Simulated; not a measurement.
**PmGe3: density, localisation and related maps**

```
CELL_PARAMETERS angstrom
8.88958 0.00000 0.00000
0.00000 8.88958 0.00000
0.00000 0.00000 8.88958
ATOMIC_POSITIONS crystal
Pm 0.00000 0.00000 0.00000
Pm 0.00000 0.50000 0.50000
Pm 0.50000 0.00000 0.50000
Pm 0.50000 0.50000 0.00000
Ge 0.00000 0.25000 0.25000
Ge 0.00000 0.75000 0.75000
Ge 0.50000 0.25000 0.75000
Ge 0.50000 0.75000 0.25000
Ge 0.25000 0.25000 0.00000
Ge 0.25000 0.75000 0.50000
Ge 0.75000 0.25000 0.50000
Ge 0.75000 0.75000 0.00000
Ge 0.25000 0.00000 0.25000
Ge 0.25000 0.50000 0.75000
Ge 0.75000 0.00000 0.75000
Ge 0.75000 0.50000 0.25000
Pm 0.00000 0.00000 0.50000
Pm 0.00000 0.50000 0.00000
Pm 0.50000 0.00000 0.00000
Pm 0.50000 0.50000 0.50000
Ge 0.00000 0.25000 0.75000
Ge 0.00000 0.75000 0.25000
Ge 0.50000 0.25000 0.25000
Ge 0.50000 0.75000 0.75000
Ge 0.25000 0.25000 0.50000
Ge 0.25000 0.75000 0.00000
Ge 0.75000 0.25000 0.00000
Ge 0.75000 0.75000 0.50000
Ge 0.25000 0.00000 0.75000
Ge 0.25000 0.50000 0.25000
Ge 0.75000 0.00000 0.25000
Ge 0.75000 0.50000 0.75000
```

Space group Pm-3m; started from the AuCu3 prototype, which need not be the ambient phase; changed on purpose from its base cell (volume × 1.040); computed pressure about −3 GPa in this cell; the SCF solution may not be the lowest one; Hubbard U of 6 eV on Pm f only; the program warned that the occupations lower the symmetry; spin-polarised.

These are results of an electronic-structure code, DFT PBE+U, scalar-relativistic, plane waves, PAW, not measurements.

The density is the valence pseudo-density of a PAW calculation; it isn't the true density close to the nuclei.

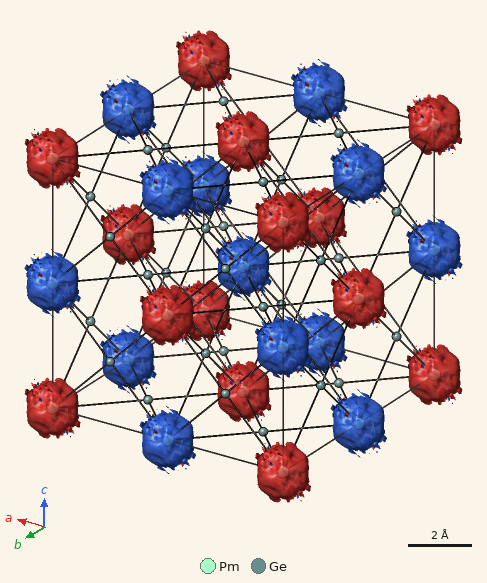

Figure 1. Isosurfaces of the spin density at +0.2 (red) and −0.2 e/Å³ (blue), seen at an oblique angle. Sticks mark near contacts.

### Which atoms carry the moments, and with what signs?

The spin density sits on Pm: +4.1 μB (×4) and −4.1 μB (×4) in one cell of 32 atoms: antiferromagnetic in this solution, which needn't be the ground state, with every nearest magnetic neighbour opposed. The cell of the calculation (8 atoms) carries 0.0 μB of net spin moment.

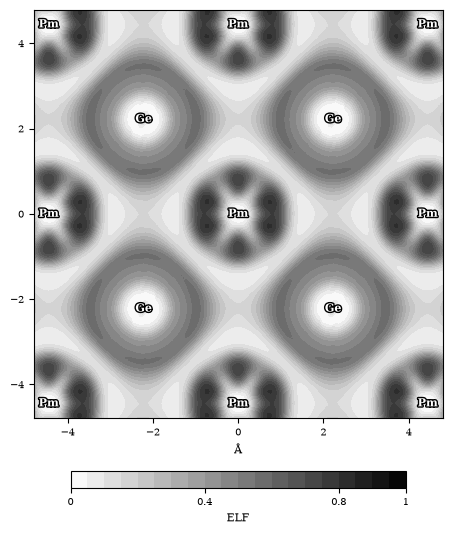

Figure 2. ELF on the (010) plane of the cell of the magnetic structure.

### Describe what can be read from this map.

- Atoms in the plane: Pm and Ge.
- Pm–Ge (3.14 Å): the ELF peaks at about 0.55 in the valence shell of Ge, 1.2 Å from its nucleus, and drops to about 0.10 between the two atoms; no shared electron pair shows on this line.
- The features right at Pm lie inside the PAW spheres, where the map follows smoothed inner orbitals and isn't to be read closely.

Cost: the PBE+U single point behind this (8 atoms in its input) took 35 s on 2 threads of Arm Neoverse V2, with a peak memory of 1.5 GiB. Command: `dft run input.yaml --threads 2 --pin off --max-ram 2662MiB --backend cpu --events-out ev --progress --plain --runs-dir out`. The host was shared, so the time is rough. The program was a development build.
